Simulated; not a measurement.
# Zr/ZnO/TaN, plane by plane

A film of ZnO between Zr and TaN, with empty space beyond the electrodes. The picture shows the structure after relaxing the atoms with PBE.

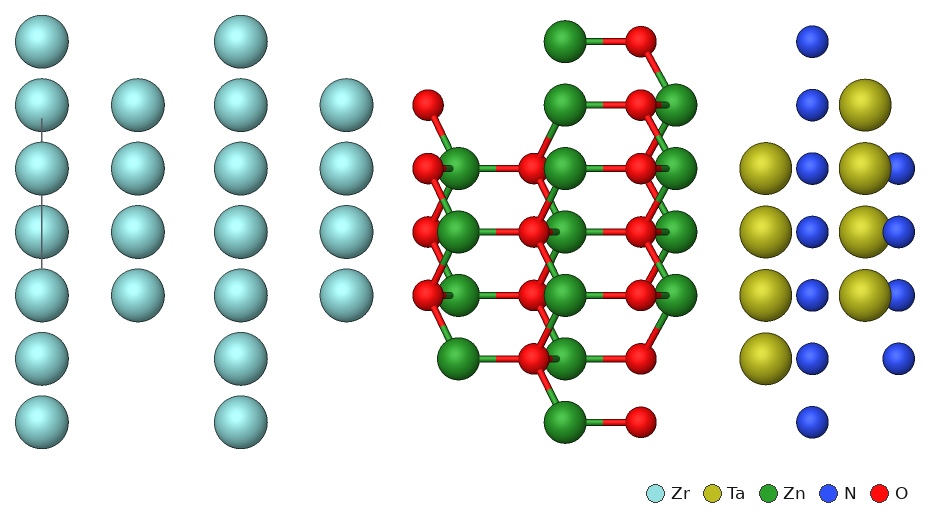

ZnO has the zinc-blende structure here. Left to right the picture shows four planes of Zr, six planes that each hold Zn or O, and four planes of TaN. From its first to its last plane the ZnO film measures 6.31 Å. Next to it the electrodes' nearest planes stand 2.08 Å away on the left and 2.29 Å on the right. To share one net in the plane, the materials are stretched (+) or compressed (−) along the interface: ZnO by −1.3 % and TaN by +3.4 %.

| plane | atoms | distance to the next (Å) |
| --- | --- | --- |
| 1 | 1 Zr | 2.44 |
| 2 | 1 Zr | 2.62 |
| 3 | 1 Zr | 2.69 |
| 4 | 1 Zr | 2.08 |
| 5 | 1 O | 0.77 |
| 6 | 1 Zn | 1.92 |
| 7 | 1 O | 0.80 |
| 8 | 1 Zn | 1.93 |
| 9 | 1 O | 0.89 |
| 10 | 1 Zn | 2.29 |
| 11 | 1 Ta | 1.19 |
| 12 | 1 N | 1.34 |
| 13 | 1 Ta | 0.85 |
| 14 | 1 N |  |

Measured cost: 36 s on 4 threads of AMD EPYC 7R13 (Zen 3), shared host (relaxation of atoms, PBE, Zr4Ta2Zn3N2O3, 14 atoms, k-mesh 8×8×1, cutoff 420 eV).
